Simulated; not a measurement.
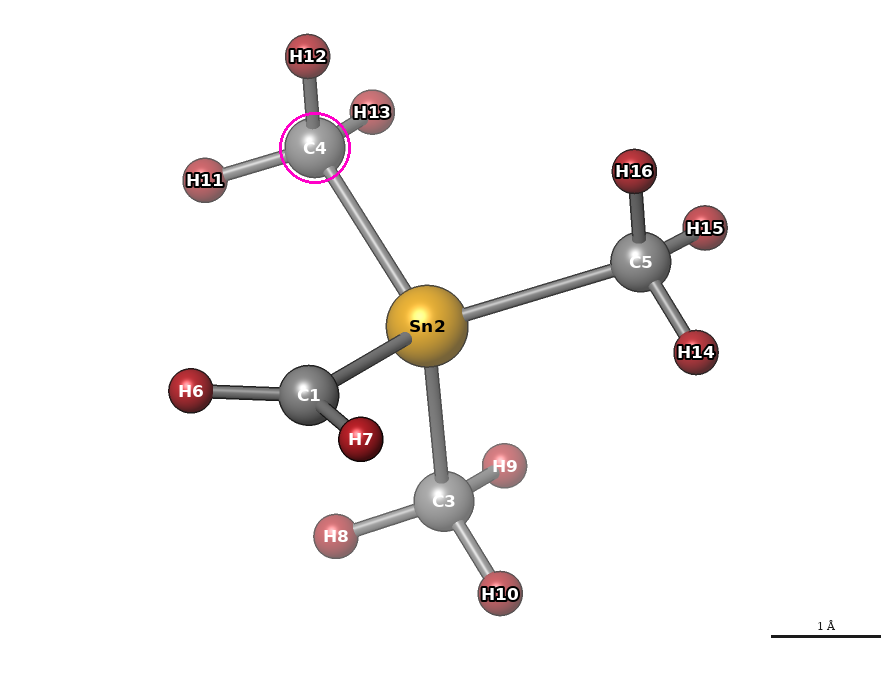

Orthographic view. Depth is shown by fading: the farther an atom, the more it takes the colour of the background. State: neutral, doublet. The geometry was computed by an optimisation with PBE0-D4/def2-TZVP.

Name the neighbours of the circled atom.

Answer. The circled atom is C4; it is bonded to Sn2, H11, H12, H13.

Which atom is farthest from the viewer?

Answer. H9, 2.2 Å behind the mean position.

Of C4 and H13, which is nearer the viewer?

Answer. C4; the bond to H13 points away from the viewer, so it looks shorter than its 1.09 Å.

What is the shortest path along bonds from the circled atom to H8?

Answer. C4–Sn2–C3–H8, 3 bonds; through space the two are 3.67 Å apart.

Run time: the PBE0-D4/def2-TZVP relaxation behind this (16 atoms in its input) took 23 s on one NVIDIA H100 GPU, with 11 threads of AMD EPYC 7R13. The host was shared with other jobs. The program was a development build.
